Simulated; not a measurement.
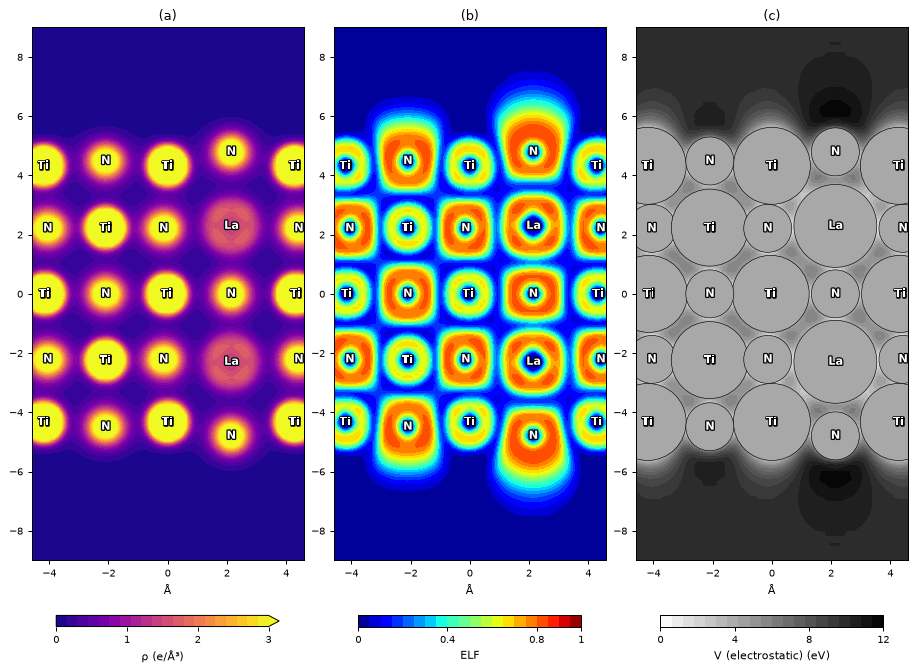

*LaTi₉N₁₀ (slab). (a) valence electron density; (b) electron localisation function; (c) electrostatic potential energy of an electron on the (11̄0) plane of the calculation cell, a cut from vacuum to vacuum. Grey discs cover the atomic cores in the potential map.*

Computed without spin polarisation.

Theory: DFT PBE, scalar-relativistic, plane waves, PAW.

The density is the valence pseudo-density of a PAW calculation; it isn't the true density close to the nuclei.

**Interpret the plot.**

- The plane passes through Ti, N and La nuclei.
- Ti–N (1.96 Å): ρ is about 0.76 e/Å³ halfway; the ELF peaks at about 0.85 in the valence shell of N, 0.6 Å from its nucleus, and is about 0.25 at the midpoint (no shared electron pair shows on this line).
- La–N (2.28 Å): ρ is about 0.62 e/Å³ halfway; the ELF peaks at about 0.80 in the valence shell of N, 0.6 Å from its nucleus, and drops to about 0.25 between the two atoms (no localised pair shows between them).
- Ti–N (2.06 Å): ρ is about 0.59 e/Å³ halfway; the ELF peaks at about 0.80 in the valence shell of N, 0.6 Å from its nucleus, and is about 0.20 at the midpoint: no shared electron pair shows on this line.
- Ti–N (2.10 Å): the density is about 0.54 e/Å³ at the midpoint; the ELF peaks at about 0.80 in the valence shell of N, 0.7 Å from its nucleus, and is about 0.20 at the midpoint: no localised pair shows between them.
- Ti–N (2.18 Å): ρ is about 0.45 e/Å³ halfway; the ELF peaks at about 0.80 in the valence shell of N, 0.7 Å from its nucleus, and is about 0.20 at the midpoint; no localised pair shows between them.
- The density dies away to nearly zero in the vacuum.
- The features right at Ti and La lie inside the PAW spheres, where the map follows smoothed inner orbitals and isn't to be read closely.

**Does the calculation make it a metal, or give it a gap?**

It is gapless in this calculation (a metal or semimetal).

Time and hardware: the PBE relaxation behind this (40 atoms in its input) took 4.7 min (wall time) on 4 threads of Intel Xeon 6975P-C (Granite Rapids), with a peak memory of 3.9 GiB. Command: `dft run input.yaml --threads 4 --pin off --max-ram 14336MiB --backend cpu --events-out ev --progress --plain --runs-dir out`. The host was shared with other jobs. The program was a development build.
